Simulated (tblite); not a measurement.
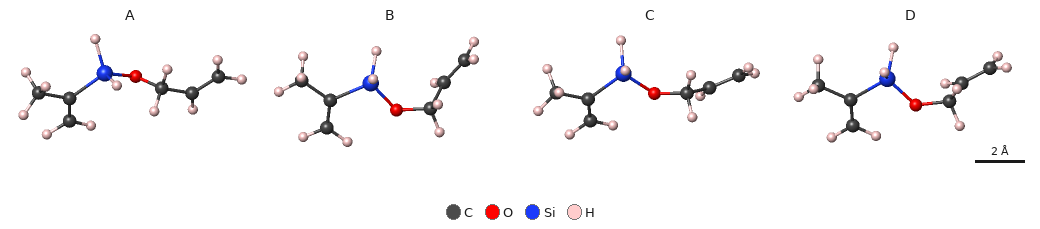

4 geometries from one relaxation of C6H12OSi, in shuffled order. A ball-and-stick model, seen from a free direction.

Method: GFN2-xTB geometry optimisation, gas phase in tblite. 

Put them in the order of the run, from the start to the converged end.

Answer. A, C, D, B. They are steps 0, 48, 116, 204, at +0.944 eV, +0.100 eV, +0.033 eV relative to the last. An H atom moves most after the best rigid fit: 1.94 Å. By element the largest moves are H 1.94 Å, O 1.57 Å, C 0.92 Å, Si 0.49 Å. Near-neighbour distances that change, for instance: O–Si 1.712 → 1.620 Å, C–O 1.351 → 1.399 Å, C–Si 1.833 → 1.880 Å, C–H 1.134 → 1.096 Å. Among the angles between lasting bonds that change: C–O–Si 106.5° → 127.1°, O–Si–C 113.4° → 103.7°, C–C–H 120.5° → 114.2°. Among other motions, groups turn about C–O by about 115°, O–Si by about 60°, C–C by about 25°. The energy falls by 0.944 eV in 204 geometry steps. Cost: 1.3 s on 1 thread of Arm Neoverse V2 (shared host).
